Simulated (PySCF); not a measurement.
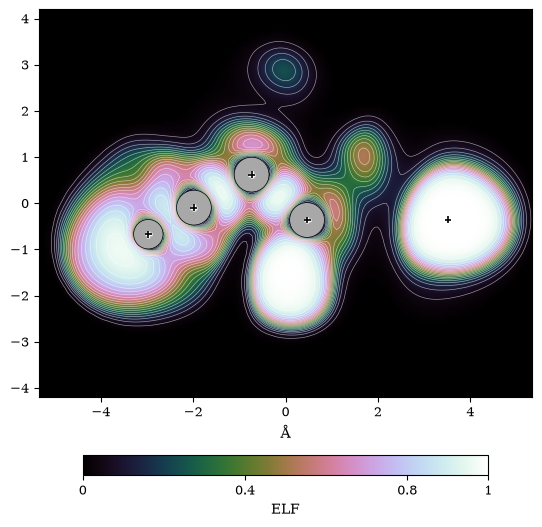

The ELF on a plane through atoms (crosses mark nuclei in the plane; grey discs cover the cores).

The calculation used PySCF 2.14.0, PBE0/def2-SVPD, SCF density, gas phase.

Candidates:
A. C$_{4}$H$_{8}$O$_{3}$Si (SMILES C=CO[SiH]1OCCO1)
B. C$_{5}$H$_{10}$N$_{2}$Si (SMILES N#C[C@H]1CCN([SiH3])C1)

**Which system is this?**

Candidate B: C$_{5}$H$_{10}$N$_{2}$Si on the plane of atoms C2, C3 and C8, which holds N, C and H. C–N (1.14 Å): the ELF peaks at about 0.85 between the atoms: a multiple bond. C–C (1.44 Å): the ELF peaks at about 0.95 between the atoms (a covalent bond).

Timing: of two timed runs behind this (TDDFT PBE0/def2-SVPD; inputs of 16 to 18 atoms), the shorter took 48 s of wall time and the longer 55 s, on one thread of Arm Neoverse V2. The hosts were shared with other jobs.
